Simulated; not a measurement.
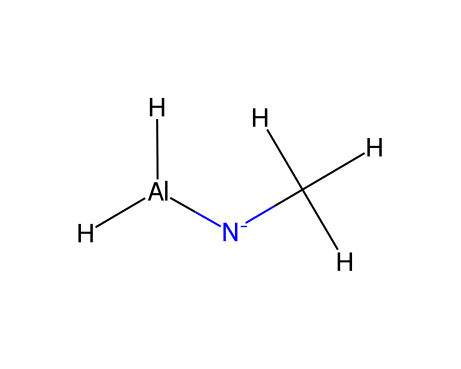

(Drawn from a calculation with the program.)

Skeletal drawing of a molecule. State: charge −1, singlet.

Give its SMILES.

C[N-][AlH2]

Give the formula, hydrogens included.

CH5AlN, charge -1.

An optimisation with PBE0-D4/def2-TZVPD gave a structure of which point group?

Cs.

Cost: the PBE0-D4/def2-TZVPD relaxation behind this (8 atoms in its input) took 36 s of wall time on 2 threads of Arm Neoverse V1. The host was shared with other jobs. The program was a development build.
